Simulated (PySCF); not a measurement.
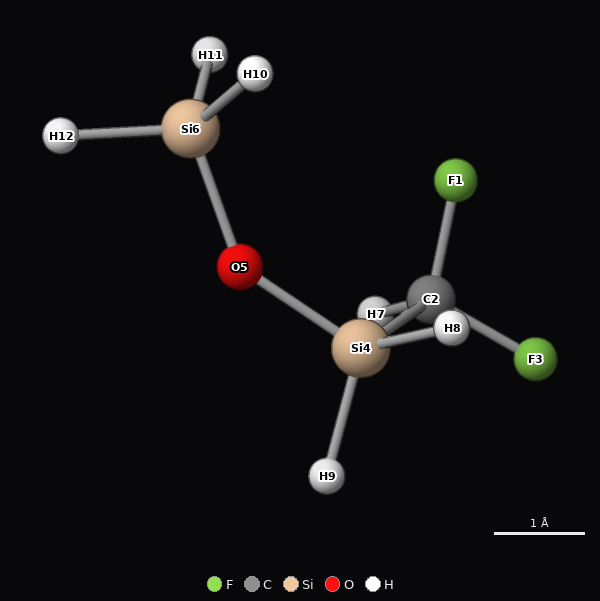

**Figure 1.** The structure as given in the input (ball-and-stick view, seen at a tilt; atoms are numbered from 1 in the order of the input). Bond lengths as drawn: C–F 1.36 Å, C–H 1.11 Å, C–Si 1.92 Å, H–Si 1.49 Å and O–Si 1.65 to 1.66 Å.

## CH₆F₂OSi₂: a changed input and its effect

System: CH₆F₂OSi₂, SMILES FC(F)[SiH2]O[SiH3].
Method of run A: TDDFT PBE0/def2-SVPD, vertical, gas phase, core orbitals frozen in the response (PySCF 2.14.0).

The geometry comes from this level: PBE0-D3(BJ)/def2-SVP. Text and figures count atoms from 1; the logs count them from 0 in places.

### Input, run A
```
{"job": {"kind": "uv", "xc": "PBE0", "basis": "def2-SVPD", "ip": true}, "charge": 0, "multiplicity": 1}
F     -1.146881    -1.427831     0.959982
C     -1.752071    -0.639839     0.026278
F     -3.006208    -0.345756     0.463778
Si    -0.753669     0.986363    -0.149340
O      0.794385     0.591668    -0.568574
Si     2.169824    -0.192616    -0.055317
H     -1.847289    -1.236962    -0.900365
H     -0.809834     1.679861     1.168856
H     -1.356820     1.819726    -1.223334
H      2.576539     0.320729     1.286809
H      1.925456    -1.661716     0.030432
H      3.245973     0.078649    -1.048097
```

The first line tells a small driver script what to run in PySCF; the rest is the geometry in Å.

Command:
```bash
OMP_NUM_THREADS=1 python <driver script> task.json out
```

Hardware: 1 CPU thread, shared host.

### Output (run A)
```
coarse grid: 11312 points
cycle   1  E = -894.4490876836  dE =  4.394e-01  |g| = 8.670e-01  |ddm| = 3.964e+00
cycle   2  E = -894.1846430833  dE =  2.644e-01  |g| = 1.463e+00  |ddm| = 2.233e+00
cycle   3  E = -894.5826033803  dE = -3.980e-01  |g| = 1.073e-01  |ddm| = 1.503e+00
cycle   4  E = -894.5842029513  dE = -1.600e-03  |g| = 6.981e-02  |ddm| = 2.134e-01
cycle   5  E = -894.5850351852  dE = -8.322e-04  |g| = 7.568e-03  |ddm| = 5.179e-02
cycle   6  E = -894.5850473800  dE = -1.219e-05  |g| = 1.036e-03  |ddm| = 1.289e-02
cycle   7  E = -894.5850476089  dE = -2.290e-07  |g| = 5.281e-04  |ddm| = 1.950e-03
final grid: 101712 points
cycle   8  E = -894.7036835514  dE = -1.486e-05  |g| = 8.032e-03  |ddm| = 4.517e-02
cycle   9  E = -894.7036657862  dE =  1.777e-05  |g| = 1.275e-02  |ddm| = 1.848e-02
cycle  10  E = -894.7036955194  dE = -2.973e-05  |g| = 6.971e-04  |ddm| = 1.177e-02
cycle  11  E = -894.7036956123  dE = -9.283e-08  |g| = 2.399e-04  |ddm| = 9.333e-04
cycle  12  E = -894.7036956219  dE = -9.576e-09  |g| = 6.302e-05  |ddm| = 2.294e-04
cycle  13  E = -894.7036956226  dE = -7.162e-10  |g| = 1.445e-05  |ddm| = 6.973e-05
converged SCF energy = -894.7036956226

Static polarisability (au): isotropic 69.792, principal 64.019 67.963 77.393

Singlet excitations
state   eV       nm        f      main configurations
  1   6.7317    184.2   0.00100   H->L 0.96
  2   7.2250    171.6   0.00005   H-1->L 0.97
  3   7.6449    162.2   0.00906   H-2->L 0.54, H->L+1 0.32, H->L+2 0.09
  4   7.7660    159.7   0.01267   H->L+1 0.60, H-2->L 0.31
  5   8.1432    152.3   0.00076   H->L+3 0.55, H-3->L 0.13, H-1->L+1 0.11
  6   8.1881    151.4   0.00415   H-3->L 0.56, H->L+3 0.18, H-1->L+2 0.09
  7   8.2459    150.4   0.05819   H->L+2 0.79
  8   8.4562    146.6   0.06827   H-1->L+1 0.75, H-3->L 0.11
  9   8.4952    145.9   0.01967   H->L+4 0.59, H->L+5 0.21, H->L+3 0.08
 10   8.6082    144.0   0.05344   H->L+5 0.55, H->L+4 0.21, H->L+7 0.10

Triplet excitations (Tamm-Dancoff, eV): 6.3831 6.8578 7.1635 7.3551
Vertical ionisation energy (delta-SCF) = 10.4255 eV
```

The input of run B differs as follows (lines with − go, lines with + come):
```diff
-"basis": "def2-SVPD"
-"ip": true
+"basis": "6-31G*"
```

What does this change do to the results?

The total energy of run B is 217.5 kcal/mol lower, which measures the change of settings and not a stability. The HOMO goes from −8.49 to −8.09 eV. The LUMO goes from −0.43 to 0.02 eV. The dipole moment goes from 1.52 to 1.20 D. The strongest computed line goes from 8.46 to 8.65 eV (the strongest in each run, whichever transition that is). Diffuse functions give room to the loosely bound empty orbitals, which lowers the LUMO. The number of SCF iterations is the same. The basis functions go from 185 to 104.

### Output (run B)
```
coarse grid: 11312 points
cycle   1  E = -894.9312057056  dE =  4.858e-01  |g| = 9.295e-01  |ddm| = 3.068e+00
cycle   2  E = -894.6586844239  dE =  2.725e-01  |g| = 1.522e+00  |ddm| = 1.649e+00
cycle   3  E = -895.0830617616  dE = -4.244e-01  |g| = 1.130e-01  |ddm| = 1.134e+00
cycle   4  E = -895.0849613272  dE = -1.900e-03  |g| = 6.512e-02  |ddm| = 1.339e-01
cycle   5  E = -895.0856661060  dE = -7.048e-04  |g| = 7.807e-03  |ddm| = 4.229e-02
cycle   6  E = -895.0856812260  dE = -1.512e-05  |g| = 2.032e-03  |ddm| = 9.318e-03
cycle   7  E = -895.0856821577  dE = -9.318e-07  |g| = 2.854e-04  |ddm| = 1.936e-03
final grid: 101712 points
cycle   8  E = -895.0502631878  dE = -1.218e-05  |g| = 8.186e-03  |ddm| = 1.291e-02
cycle   9  E = -895.0502479231  dE =  1.526e-05  |g| = 1.238e-02  |ddm| = 1.303e-02
cycle  10  E = -895.0502758336  dE = -2.791e-05  |g| = 6.722e-04  |ddm| = 7.835e-03
cycle  11  E = -895.0502759191  dE = -8.550e-08  |g| = 2.091e-04  |ddm| = 6.051e-04
cycle  12  E = -895.0502759266  dE = -7.523e-09  |g| = 6.488e-05  |ddm| = 1.872e-04
cycle  13  E = -895.0502759274  dE = -7.942e-10  |g| = 1.025e-05  |ddm| = 6.207e-05
converged SCF energy = -895.0502759274

Static polarisability (au): isotropic 54.858, principal 50.428 53.376 60.770

Singlet excitations
state   eV       nm        f      main configurations
  1   6.7548    183.5   0.00003   H->L 0.96
  2   7.4070    167.4   0.00185   H-1->L 0.98
  3   7.8476    158.0   0.00969   H-2->L 0.76, H->L+1 0.19
  4   8.2301    150.6   0.03647   H->L+1 0.77, H-2->L 0.17
  5   8.4763    146.3   0.00091   H-3->L 0.65, H-1->L+1 0.32
  6   8.6468    143.4   0.05395   H->L+2 0.78, H->L+3 0.13
  7   8.7417    141.8   0.01047   H->L+3 0.68, H->L+2 0.15
  8   8.9743    138.2   0.01622   H-1->L+1 0.63, H-3->L 0.28
  9   9.2949    133.4   0.04768   H-2->L+1 0.56, H-4->L 0.15, H->L+4 0.08
 10   9.3591    132.5   0.00313   H->L+4 0.38, H-1->L+2 0.28, H-4->L 0.10

Triplet excitations (Tamm-Dancoff, eV): 6.3932 7.0475 7.3761 7.7886
```

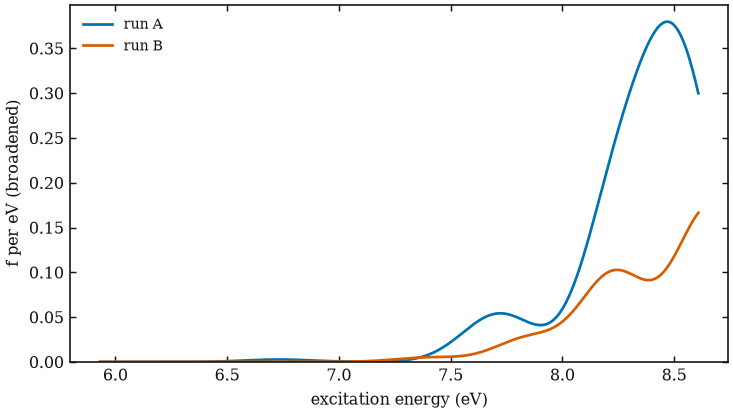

**Figure 2.** Absorption of the two runs from their computed states, each broadened by a Gaussian of 0.35 eV full width; the range ends where the shorter list of states ends.

### The two runs side by side

```tsv
quantity	run A	run B
outcome	converged	converged
total energy (hartree)	−894.703696	−895.050276
HOMO (eV)	−8.49	−8.09
LUMO (eV)	−0.43	0.02
dipole moment (D)	1.52	1.20
lowest excitation (eV)	6.73	6.75
SCF iterations	13	13
strongest computed line (eV)	8.46	8.65
basis functions	185	104
wall time (shared host)	3.2 min	12 s
```

Hardware for the timed runs behind this: one thread of Arm Neoverse V1. The machines were shared with other jobs.
